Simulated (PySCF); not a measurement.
## NMR shielding calculation of C$_{4}$H$_{3}$F$_{5}$O

The run: NMR shielding calculation of C$_{4}$H$_{3}$F$_{5}$O. Method and program: GIAO PW91/6-31G* NMR shielding, non-relativistic, gas phase (PySCF 2.14.0).

The geometry comes from this level: GFN2-xTB. Figures and captions count atoms from 1; the log counts them from 0 in places.

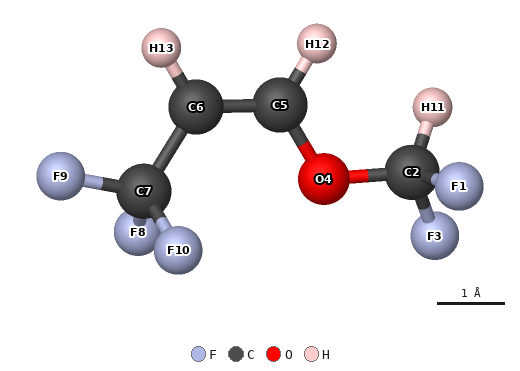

**Figure 1.** The input geometry (ball-and-stick view, seen at a tilt; atoms are numbered from 1 in the order of the input).

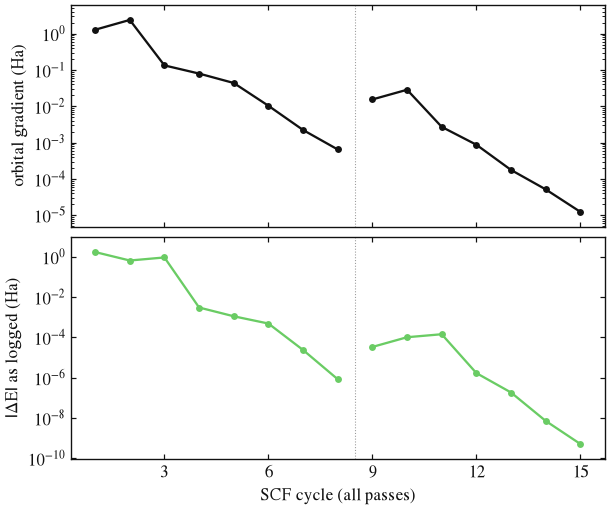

**Figure 2.** Convergence of the self-consistent field: orbital gradient and size of the energy change against the SCF cycle. The dotted line marks the change from a coarse to the final integration grid. The first 8 cycles use a coarse grid, the final grid takes over at cycle 9, and the field converges after 15 cycles in all.

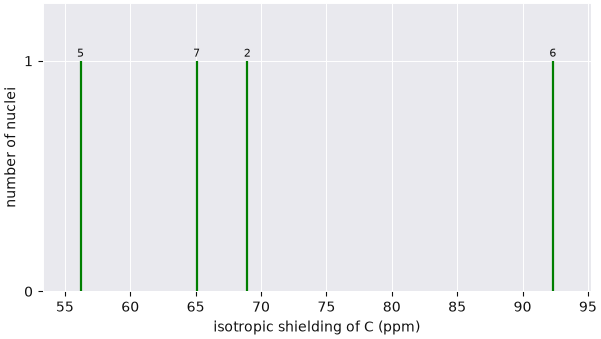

**Figure 3.** Isotropic shieldings of the carbon nuclei in this fixed geometry, labelled by atom number; shielding grows to the right, so chemical shift grows to the left. The least shielded is C5 (56.2 ppm), the most shielded C6 (92.3 ppm).

The input and output of the run follow.

### Input file
```
{"job": {"kind": "nmr", "xc": "PW91", "basis": "6-31G*", "pop": true}, "charge": 0, "multiplicity": 1}
F     -2.641813     1.224163     0.089094
C     -2.197064     0.006669    -0.294002
F     -2.714448    -0.229763    -1.499188
O     -0.841199    -0.000633    -0.396137
C     -0.121303    -0.318976     0.708604
C      1.202618    -0.232201     0.734450
C      1.997256     0.242777    -0.445790
F      1.824673    -0.525943    -1.531394
F      3.311108     0.234745    -0.177958
F      1.689307     1.495038    -0.810657
H     -2.600435    -0.734056     0.425209
H     -0.681687    -0.659517     1.572323
H      1.768600    -0.501817     1.607718
```

The first line tells a small driver script what to run in PySCF; the rest is the geometry in Å.

Launch command:
```bash
OMP_NUM_THREADS=1 python <driver script> task.json out
```

### Output
```
coarse grid: 12720 points
cycle   1  E = -728.1530726992  dE =  1.718e+00  |g| = 1.280e+00  |ddm| = 3.715e+00
cycle   2  E = -727.5000407342  dE =  6.530e-01  |g| = 2.385e+00  |ddm| = 2.461e+00
cycle   3  E = -728.4260117438  dE = -9.260e-01  |g| = 1.337e-01  |ddm| = 1.652e+00
cycle   4  E = -728.4290409200  dE = -3.029e-03  |g| = 7.962e-02  |ddm| = 2.023e-01
cycle   5  E = -728.4301526389  dE = -1.112e-03  |g| = 4.385e-02  |ddm| = 1.037e-01
cycle   6  E = -728.4306374936  dE = -4.849e-04  |g| = 1.035e-02  |ddm| = 4.773e-02
cycle   7  E = -728.4306610386  dE = -2.355e-05  |g| = 2.230e-03  |ddm| = 1.009e-02
cycle   8  E = -728.4306618716  dE = -8.330e-07  |g| = 6.488e-04  |ddm| = 2.078e-03
final grid: 130176 points
cycle   9  E = -728.4087011398  dE = -3.345e-05  |g| = 1.546e-02  |ddm| = 3.091e-02
cycle  10  E = -728.4085996211  dE =  1.015e-04  |g| = 2.857e-02  |ddm| = 3.113e-02
cycle  11  E = -728.4087423792  dE = -1.428e-04  |g| = 2.717e-03  |ddm| = 2.120e-02
cycle  12  E = -728.4087440619  dE = -1.683e-06  |g| = 8.758e-04  |ddm| = 3.276e-03
cycle  13  E = -728.4087442446  dE = -1.827e-07  |g| = 1.772e-04  |ddm| = 9.127e-04
cycle  14  E = -728.4087442517  dE = -7.100e-09  |g| = 5.176e-05  |ddm| = 1.867e-04
cycle  15  E = -728.4087442522  dE = -5.084e-10  |g| = 1.245e-05  |ddm| = 4.528e-05
converged SCF energy = -728.4087442522

GIAO shielding tensors (ppm)
atom      isotropic    diamagn.    paramagn.     s11        s22        s33       span
  0 F      257.755     469.602    -211.848    182.735    259.989    330.540    147.805
  1 C       68.954     239.481    -170.526     51.068     72.200     83.595     32.528
  2 F      276.702     467.867    -191.166    205.573    292.615    331.917    126.344
  3 O      155.354     399.414    -244.060    105.962    122.124    237.975    132.014
  4 C       56.199     255.127    -198.927    -21.958     75.222    115.334    137.292
  5 C       92.315     261.104    -168.789     14.607    115.144    147.194    132.587
  6 C       65.074     242.924    -177.850     55.094     69.299     70.830     15.735
  7 F      247.348     475.852    -228.504    184.412    231.704    325.929    141.516
  8 F      258.414     468.911    -210.497    198.130    234.430    342.682    144.553
  9 F      248.609     476.208    -227.599    186.857    232.692    326.277    139.421
 10 H       25.634      26.810      -1.176     23.431     24.113     29.357      5.926
 11 H       26.007      30.149      -4.143     23.549     25.930     28.541      4.992
 12 H       27.433      29.805      -2.371     25.563     27.069     29.668      4.105
```

### Key numbers

```json
{"quantity": "outcome", "value": "converged"}
{"quantity": "total energy", "value": "−728.408744 hartree"}
{"quantity": "HOMO", "value": "−6.48 eV"}
{"quantity": "LUMO", "value": "−1.36 eV"}
{"quantity": "dipole moment", "value": "3.60 D"}
{"quantity": "isotropic shielding, F", "value": "247.3 to 276.7 ppm"}
{"quantity": "isotropic shielding, C", "value": "56.2 to 92.3 ppm"}
{"quantity": "isotropic shielding, O", "value": "155.4 ppm"}
{"quantity": "isotropic shielding, H", "value": "25.6 to 27.4 ppm"}
{"quantity": "hardware", "value": "1 CPU thread, shared host"}
{"quantity": "wall time", "value": "28 s"}
{"quantity": "peak memory", "value": "0.67 GiB"}
```

### Notes

Settings noted for this run: PW91/6-31G*.

Hardware used: one thread of Intel Xeon Platinum 8488C. The machine was shared with other jobs.
